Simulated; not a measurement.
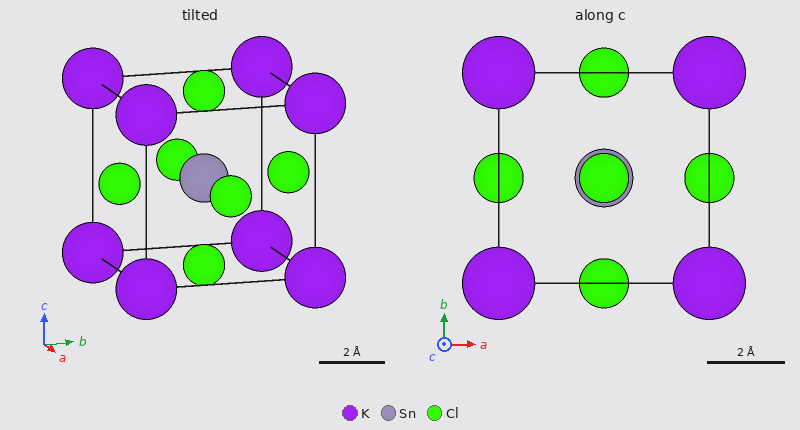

Structure drawing (spheres-only), viewed slightly off an axis and along the c axis. The frame is the unit cell; atoms at its boundary are shown with their periodic copies.

KSnCl3, a = 5.512 Å, b = 5.512 Å, c = 5.549 Å, α = 90.00°, β = 90.00°, γ = 90.00°. Strictly the space group is P4/mmm (No. 123, within 0.01 Å). It is a distorted form of a primitive cubic structure, space group Pm-3m (No. 221) within 0.25 Å: cubic perovskite. The model was built from a structure type filled with these elements by a generator (whether the compound takes this form wasn't checked). The cell was then strained or its atoms displaced on purpose. A calculation with the program used it as input.

This one geometry was computed with an electronic-structure code (DFT, plane waves, PAW) at three levels of theory: r2SCAN, PBE and HSE06. It was relaxed with r2SCAN and then strained.

How does the band gap change with the level of theory?

Answer. PBE: a gap of 0.71 eV, direct; r2SCAN: a gap of 0.87 eV, direct; HSE06: a gap of 1.20 eV, direct.

Collect the results in a table.

Answer.
| level | cutoff (eV) | k-mesh of the run's cell | gap (eV) | pressure (GPa) |
| --- | --- | --- | --- | --- |
| r2SCAN | 500 | 6×6×6 | 0.87 | 0.1 |
| PBE | 420 | 6×6×6 | 0.71 | 0.8 |
| HSE06 | 420 | 4×4×4 | 1.20 | 0.6 |

Gaps are taken on the k-mesh, the band path or extra points of each run.

Wall time of the runs with 5 atoms in the input: PBE single point, 7.3 s; r2SCAN single point, 18 s; HSE06 single point, 3.2 min. They ran on 2 threads (processor not recorded). Each time covers all that its run computed. The program was a development build.
